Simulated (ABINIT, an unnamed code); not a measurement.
# AlGaP2 (zincblende [001] superlattice) (P-4m2): changed settings of a GW run in ABINIT

What do changed inputs do to GW on AlGaP2 (zincblende [001] superlattice) (P-4m2)?

Calculated with ABINIT 10.8.3; LDA and many-body steps on it, plane waves.

The structure was built from a prototype and need not be the compound's stable phase.

**1. Starting point**

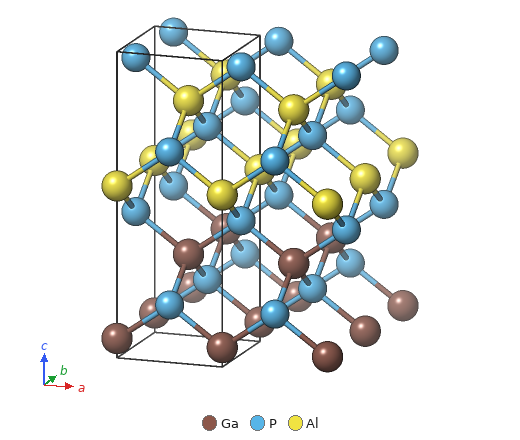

The cell as given, slightly off an axis (gallium brown, phosphorus blue, aluminium yellow). 2×2×1 cells are drawn. Some periodic images of atoms are drawn too.

Structure file:

```cif
data_structure
_symmetry_space_group_name_H-M 'P-4m2'
_symmetry_Int_Tables_number 115
_cell_length_a 3.8307
_cell_length_b 3.8307
_cell_length_c 10.8117
_cell_angle_alpha 90.000
_cell_angle_beta 90.000
_cell_angle_gamma 90.000
_cell_volume 158.65
loop_
_atom_site_label
_atom_site_type_symbol
_atom_site_symmetry_multiplicity
_atom_site_Wyckoff_symbol
_atom_site_fract_x
_atom_site_fract_y
_atom_site_fract_z
_atom_site_occupancy
Ga1 Ga 2 g 0.50000 0.00000 0.87594 1
P1 P 1 a 0.00000 0.00000 0.00000 1
P2 P 2 f 0.50000 0.50000 0.24860 1
Al1 Al 2 g 0.50000 0.00000 0.37411 1
P3 P 1 d 0.00000 0.00000 0.50000 1
```

The structure was relaxed with LDA. The structure type comes from a generator and need not be one that this composition takes. The runs that relaxed it are not among those shown.

**2. Screening, 4×4×1 mesh, 204 bands, screening to 141.5 eV**

This step: ABINIT 10.8.3; RPA screening on LDA, plane waves, norm-conserving pseudopotentials.

The RPA dielectric matrix is built and inverted for each q.

Contents of run.abi:

```
acell 3*1.0 Angstrom
rprim 
  3.830688026616 0.000000000000 0.000000000000
  0.000000000000 3.830688026616 0.000000000000
  0.000000000000 0.000000000000 10.811721954757
ntypat 3
znucl 31 15 13
natom 8
typat 1 2 1 2 3 2 3 2
xred 
  -0.000000000000 0.000000000000 0.063441387724
  0.500000000000 0.000000000000 0.187500000000
  0.500000000000 0.500000000000 0.311558612276
  -0.000000000000 0.500000000000 0.436103697688
  -0.000000000000 0.000000000000 0.561612115220
  0.500000000000 0.000000000000 0.687500000000
  0.500000000000 0.500000000000 0.813387884780
  -0.000000000000 0.500000000000 0.938896302312
pp_dirpath "pseudos"
pseudos "Ga.upf, P.upf, Al.upf"
ecut 45
ngkpt 4 4 1
nshiftk 1
shiftk 0 0 0
kptopt 1
chksymbreak 0
istwfk *1
occopt 1
irdwfk 1
optdriver 3
nband 204
ecuteps 5.2
inclvkb 2
awtr 1
symchi 1
indata_prefix "in"
outdata_prefix "out"
tmpdata_prefix "tmp"
```

Command:

```
> OMP_NUM_THREADS=1 mpirun -n 4 abinit run.abi > log
```

Log:

```text
.Version 10.8.3 of ABINIT. v10.8.2 released Aug 2026.

 Symmetries : space group P-4 m 2 (#115); Bravais tP (primitive tetrag.)
[... echo of the input left out ...]
== DATASET  1 ==================================================================
-   mpi_nproc: 4, omp_nthreads: 1 (-1 if OMP is not activated)

--- !DatasetInfo
iteration_state: {dtset: 1, }
dimensions: {natom: 8, nkpt: 6, mband: 204, nsppol: 1, nspinor: 1, nspden: 1, mpw: 15521, }
cutoff_energies: {ecut:  45.0, pawecutdg:  -1.0, }
electrons: {nelect:   6.80000000E+01, charge:   0.00000000E+00, occopt:   1.00000000E+00, tsmear:   1.00000000E-02, }

 SCREENING: Calculation of the susceptibility and dielectric matrices

 Based on a program developped by R.W. Godby, V. Olevano, G. Onida, and L. Reining.
 Incorporated in ABINIT by V. Olevano, G.-M. Rignanese, and M. Torrent.
.Using double precision arithmetic ; gwpc =  8

[... cell and pseudopotentials left out ...]
--------------------------------------------------------------------------------

 ==== K-mesh for the wavefunctions ====
 Number of points in the irreducible wedge :     6
[... list of points left out ...]
 Together with  8 symmetry operations and time-reversal symmetry
 yields    16 points in the full Brillouin Zone.

 ==== Q-mesh for the screening function ====
 Number of points in the irreducible wedge :     6
[... list of points left out ...]
 Together with  8 symmetry operations and time-reversal symmetry
 yields    16 points in the full Brillouin Zone.

 setmesh: FFT mesh size selected  =    40x   40x   96
          total number of points  =       153600

 vcoul_init : cutoff-mode = AUXILIARY_FUNCTION
 q-points for optical limit:   1
     1)      0.000010    0.000020    0.000030

- screening: taking advantage of time-reversal symmetry
- Maximum band index for partially occupied states nbvw = 34
- Remaining bands to be divided among processors   nbcw = 170
- Number of bands treated by each node ~42

 Number of electrons calculated from density =   68.0000; Expected =   68.0000
 average of density, n =  0.063513
 r_s =    1.5548
 omega_plasma =   24.3101 [eV]

 calculating chi0 at frequencies [eV] :
  1    0.000000E+00    0.000000E+00
  2    0.000000E+00    2.431014E+01

--------------------------------------------------------------------------------
  q-point number  1        q = ( 0.000000, 0.000000, 0.000000) [r.l.u.]
--------------------------------------------------------------------------------
[... chi0 elements left out ...]
 For q-point:  0.000010 0.000020 0.000030
  dielectric constant =  11.7711
  dielectric constant without local fields =  13.1545

  Average fulfillment of the sum rule on Im[epsilon] for q-point    1 :     47.14  [%]
[... wings left out ...]
  q-point number  2        q = ( 0.250000, 0.000000, 0.000000) [r.l.u.]
--------------------------------------------------------------------------------
[... chi0 elements left out ...]
  Average fulfillment of the sum rule on Im[epsilon] for q-point    2 :     48.42  [%]

 [... 4 further q-points ...]
```

Elapsed: 7.4 min, on 4 MPI ranks of Arm Neoverse V1, shared host; peak memory 5.6 GiB.

Numbers from this step:

| Property | Result |
| --- | --- |
| ε∞ with local fields, on this mesh, along the program's q direction | 11.77 |
| the same without local fields | 13.15 |
| plasma frequency | 24.31 eV |
| plane waves in the screening matrix | 617 |

Local fields lower ε∞ by 11 %. On a Γ-centred mesh this coarse the value itself is usually too large, while a short band sum pulls it down.

**3. Base**

The self-energy is evaluated for the states that the input lists, and the levels follow from it, in one-shot runs by the linearised quasiparticle equation.

This step: G0W0 on LDA, plane waves, norm-conserving pseudopotentials.

run.abi: that of step 2 with these lines changed.

```diff
@@ -29,8 +29,17 @@
 irdwfk 1
-optdriver 3
+optdriver 4
 nband 204
+gwcalctyp 0
+ecutsigx 45
+symsigma 1
+nkptgw 2
+kptgw 
+  0.0000000000 0.0000000000 0.0000000000
+  0.5000000000 0.5000000000 0.0000000000
+bdgw 
+  33 36
+  33 36
 ecuteps 5.2
-inclvkb 2
-awtr 1
-symchi 1
+irdscr 1
+ppmodel 1
 indata_prefix "in"
```

Log:

```text
.Version 10.8.3 of ABINIT. v10.8.2 released Aug 2026.

 Symmetries : space group P-4 m 2 (#115); Bravais tP (primitive tetrag.)
[... echo of the input left out ...]
== DATASET  1 ==================================================================
-   mpi_nproc: 4, omp_nthreads: 1 (-1 if OMP is not activated)

--- !DatasetInfo
iteration_state: {dtset: 1, }
dimensions: {natom: 8, nkpt: 6, mband: 204, nsppol: 1, nspinor: 1, nspden: 1, mpw: 15521, }
cutoff_energies: {ecut:  45.0, pawecutdg:  -1.0, }
electrons: {nelect:   6.80000000E+01, charge:   0.00000000E+00, occopt:   1.00000000E+00, tsmear:   1.00000000E-02, }

 SIGMA: Calculation of the GW corrections

 Based on a program developped by R.W. Godby, V. Olevano, G. Onida, and L. Reining.
 Incorporated in ABINIT by V. Olevano, G.-M. Rignanese, and M. Torrent.
.Using double precision arithmetic ; gwpc =  8

[... cell and pseudopotentials left out ...]
--------------------------------------------------------------------------------

 ==== K-mesh for the wavefunctions ====
 Number of points in the irreducible wedge :     6
[... list of points left out ...]
 Together with  8 symmetry operations and time-reversal symmetry
 yields    16 points in the full Brillouin Zone.

 ==== Q-mesh for screening function ====
 Number of points in the irreducible wedge :     6
[... list of points left out ...]
 Together with  8 symmetry operations and time-reversal symmetry
 yields    16 points in the full Brillouin Zone.

 vcoul_init : cutoff-mode = AUXILIARY_FUNCTION
 q-points for optical limit:   1
     1)      0.000010    0.000020    0.000030
 setmesh: FFT mesh size selected  =    48x   48x  128
          total number of points  =       294912

 Number of electrons calculated from density =   68.0000; Expected =   68.0000
 average of density, n =  0.063513
 r_s =    1.5548
 omega_plasma =   24.3101 [eV]

 === KS Band Gaps ===
  >>>> For spin  1
   Minimum direct gap =   1.3873 [eV], located at k-point      :   0.0000  0.0000  0.0000
   Fundamental gap    =   1.3699 [eV], Top of valence bands at :   0.0000  0.0000  0.0000
                                       Bottom of conduction at :   0.5000  0.5000  0.0000
 SIGMA fundamental parameters:
 PLASMON POLE MODEL  1
 number of plane-waves for SigmaX                15521
 number of plane-waves for SigmaC and W            617
 number of plane-waves for wavefunctions         15521
 number of bands                                   204
 number of independent spin polarizations            1
 number of spinorial components                      1
 number of k-points in IBZ                           6
 number of q-points in IBZ                           6
 number of symmetry operations                       8
 number of k-points in BZ                           16
 number of q-points in BZ                           16
 number of frequencies for dSigma/dE                 9
 frequency step for dSigma/dE [eV]                0.25
 number of omega for Sigma on real axis              0
 max omega for Sigma on real axis  [eV]           0.00
 zcut for avoiding poles [eV]                     0.10

 EPSILON^-1 parameters (SCR file):
 dimension of the eps^-1 matrix on file            617
 dimension of the eps^-1 matrix used               617
 number of plane-waves for wavefunctions         15521
 number of bands                                   204
 number of q-points in IBZ                           6
 number of frequencies                               2
 number of real frequencies                          1
 number of imag frequencies                          1

 matrix elements of self-energy operator (all in [eV])

 Perturbative Calculation

--- !SelfEnergy_ee
iteration_state: {dtset: 1, }
kpoint     : [   0.000,    0.000,    0.000, ]
spin       : 1
KS_gap     :    1.387
QP_gap     :    2.143
Delta_QP_KS:    0.756
data: !SigmaeeData |
     Band     E0 <VxcDFT>   SigX SigC(E0)      Z dSigC/dE  Sig(E)    E-E0       E
       33   4.829 -12.652 -14.729   1.514   0.774  -0.291 -13.088  -0.437   4.392
       34   4.829 -12.652 -14.729   1.514   0.774  -0.291 -13.088  -0.437   4.392
       35   6.216  -9.224  -5.205  -3.620   0.800  -0.250  -8.905   0.319   6.535
       36   6.706 -10.703  -6.440  -3.601   0.795  -0.257 -10.177   0.526   7.232

--- !SelfEnergy_ee
iteration_state: {dtset: 1, }
kpoint     : [   0.500,    0.500,    0.000, ]
spin       : 1
KS_gap     :    3.850
QP_gap     :    4.692
Delta_QP_KS:    0.843
data: !SigmaeeData |
     Band     E0 <VxcDFT>   SigX SigC(E0)      Z dSigC/dE  Sig(E)    E-E0       E
       33   2.349 -11.437 -14.336   2.218   0.765  -0.308 -11.958  -0.521   1.828
       34   2.349 -11.437 -14.336   2.218   0.765  -0.308 -11.958  -0.521   1.828
       35   6.199  -9.232  -5.271  -3.559   0.800  -0.250  -8.911   0.322   6.521
       36   6.246  -9.319  -5.351  -3.566   0.800  -0.250  -8.997   0.321   6.568

== END DATASET(S) ==============================================================
================================================================================

 -outvars: echo values of variables after computation  --------
           etotal      0.0000000000E+00
            nband         204
             nkpt           6
          spgroup         115
 [... the other variables as echoed above ...]

 Calculation completed.
```

The job ended after 56 s (4 MPI ranks; peak memory 4.2 GiB).

Numbers from this step:

```
G0W0 gap on the points computed              : 2.129 eV
starting gap on the mesh                     : 1.370 eV
k of the valence top                         : 0, 0, 0
k of the conduction bottom                   : 0.5, 0.5, 0
Z at the valence top                         : 0.774
Z at the conduction bottom                   : 0.8
least direct G0W0 gap on the computed points : 2.143 eV
```

The gap on the mesh goes from 1.37 eV to 2.13 eV, a correction of +0.76 eV.

**4. Exchange cutoff**

run.abi: that of step 3 with these lines changed.

```diff
@@ -32,3 +32,3 @@
 gwcalctyp 0
-ecutsigx 45
+ecutsigx 6.8
 symsigma 1
```

Log:

```text
.Version 10.8.3 of ABINIT. v10.8.2 released Aug 2026.

 Symmetries : space group P-4 m 2 (#115); Bravais tP (primitive tetrag.)
[... echo of the input left out ...]
== DATASET  1 ==================================================================
-   mpi_nproc: 4, omp_nthreads: 1 (-1 if OMP is not activated)

--- !DatasetInfo
iteration_state: {dtset: 1, }
dimensions: {natom: 8, nkpt: 6, mband: 204, nsppol: 1, nspinor: 1, nspden: 1, mpw: 15521, }
cutoff_energies: {ecut:  45.0, pawecutdg:  -1.0, }
electrons: {nelect:   6.80000000E+01, charge:   0.00000000E+00, occopt:   1.00000000E+00, tsmear:   1.00000000E-02, }

 SIGMA: Calculation of the GW corrections

 Based on a program developped by R.W. Godby, V. Olevano, G. Onida, and L. Reining.
 Incorporated in ABINIT by V. Olevano, G.-M. Rignanese, and M. Torrent.
.Using double precision arithmetic ; gwpc =  8

[... cell and pseudopotentials left out ...]
--------------------------------------------------------------------------------

 ==== K-mesh for the wavefunctions ====
 Number of points in the irreducible wedge :     6
[... list of points left out ...]
 Together with  8 symmetry operations and time-reversal symmetry
 yields    16 points in the full Brillouin Zone.

 ==== Q-mesh for screening function ====
 Number of points in the irreducible wedge :     6
[... list of points left out ...]
 Together with  8 symmetry operations and time-reversal symmetry
 yields    16 points in the full Brillouin Zone.

 vcoul_init : cutoff-mode = AUXILIARY_FUNCTION
 q-points for optical limit:   1
     1)      0.000010    0.000020    0.000030
 setmesh: FFT mesh size selected  =    40x   40x   96
          total number of points  =       153600

 Number of electrons calculated from density =   68.0000; Expected =   68.0000
[...]
number of omega for Sigma on real axis              0
 max omega for Sigma on real axis  [eV]           0.00
 zcut for avoiding poles [eV]                     0.10

 EPSILON^-1 parameters (SCR file):
 dimension of the eps^-1 matrix on file            617
 dimension of the eps^-1 matrix used               617
 number of plane-waves for wavefunctions         15521
 number of bands                                   204
 number of q-points in IBZ                           6
 number of frequencies                               2
 number of real frequencies                          1
 number of imag frequencies                          1

 matrix elements of self-energy operator (all in [eV])

 Perturbative Calculation

--- !SelfEnergy_ee
iteration_state: {dtset: 1, }
kpoint     : [   0.000,    0.000,    0.000, ]
spin       : 1
KS_gap     :    1.387
QP_gap     :    2.064
Delta_QP_KS:    0.677
data: !SigmaeeData |
     Band     E0 <VxcDFT>   SigX SigC(E0)      Z dSigC/dE  Sig(E)    E-E0       E
       33   4.829 -12.652 -14.395   1.514   0.774  -0.291 -12.829  -0.177   4.651
       34   4.829 -12.652 -14.395   1.514   0.774  -0.291 -12.829  -0.177   4.651
       35   6.216  -9.224  -4.979  -3.620   0.800  -0.250  -8.724   0.500   6.716
[...]
--- !SelfEnergy_ee
iteration_state: {dtset: 1, }
kpoint     : [   0.500,    0.500,    0.000, ]
spin       : 1
KS_gap     :    3.850
QP_gap     :    4.742
Delta_QP_KS:    0.892
data: !SigmaeeData |
     Band     E0 <VxcDFT>   SigX SigC(E0)      Z dSigC/dE  Sig(E)    E-E0       E
[...]
35   6.199  -9.232  -5.054  -3.559   0.800  -0.250  -8.737   0.496   6.694
       36   6.246  -9.319  -5.093  -3.566   0.800  -0.250  -8.791   0.528   6.774

== END DATASET(S) ==============================================================
================================================================================

 -outvars: echo values of variables after computation  --------
           etotal      0.0000000000E+00
            nband         204
             nkpt           6
          spgroup         115
 [... the other variables as echoed above ...]

 Calculation completed.
```

Run time: 55 s. Hardware: 4 MPI ranks; peak memory 4.2 GiB.

This step gave:

```yaml
g0w0_gap_on_the_points_computed: 2.043 eV
starting_gap_on_the_mesh: 1.370 eV
k_of_the_valence_top: 0, 0, 0
k_of_the_conduction_bottom: 0.5, 0.5, 0
z_at_the_valence_top: 0.774
z_at_the_conduction_bottom: 0.8
least_direct_g0w0_gap_on_the_computed_points: 2.065 eV
```

**5. The runs together**

Times are wall times on 4 MPI ranks of Arm Neoverse V1, shared host, good to a factor of about two. A run's time includes the screening step that it read.

| run | mesh | bands | screening cutoff (eV) | DFT gap (eV) | gap on the mesh (eV) | direct (eV) | ε∞ used | time |
| --- | --- | --- | --- | --- | --- | --- | --- | --- |
| base | 4×4×1 | 204 | 141.5 | 1.370 | 2.129 | 2.143 | 11.77 | 8.3 min |
| exchange cutoff | 4×4×1 | 204 | 141.5 | 1.370 | 2.043 | 2.065 | 11.77 | 8.3 min |

**6. Summary of results**

| Quantity | Value |
| --- | --- |
| base | 2.129 eV |
| exchange cutoff | 2.043 eV |
| known limits | not at the basis limit; no spin-orbit coupling; coarse k mesh |

In words: Exchange cutoff: −0.086 eV against base (keys changed: ecutsigx). Bands and cutoff are finite, so the gap is not at the basis limit. The miss can reach some tenths of an eV and take either sign; the mesh is an error of its own. In the G0W0 runs levels were corrected at 2 k points alone, so a gap called «on the mesh» is the least over those, and an edge elsewhere would be missed. The 4×4×1 mesh is coarse for this cell, which bears on the long-range parts of exchange and screening. The many-body steps are scalar-relativistic: spin-orbit coupling is not in them.

[Paths, hosts, dates, memory and timing lines, banners, echoed tables and standing remarks are left out of the program output.]

[Logs are printed without paths, hosts, clocks, repeated set-up lines and the standing remarks that a program may print on its own settings, such as how far it seeks lower states.]

[Runs of the session that timed out or met a known fault of the program may be left out.]

[Hosts, paths, dates, database ids (printed as entryN), source tags and the programs' standing remarks are cut or masked in the printed files.]

[G0W0 gaps are taken among the corrected bands and points alone; a level outside them can change the order at an edge.]

[Where the unnamed code stands beside ABINIT at settings called matched, ABINIT's density can come from a denser mesh and the files from another edition; pairs whose starting gaps differed by over 0.03 eV were left out, so agreement reads better than it is.]
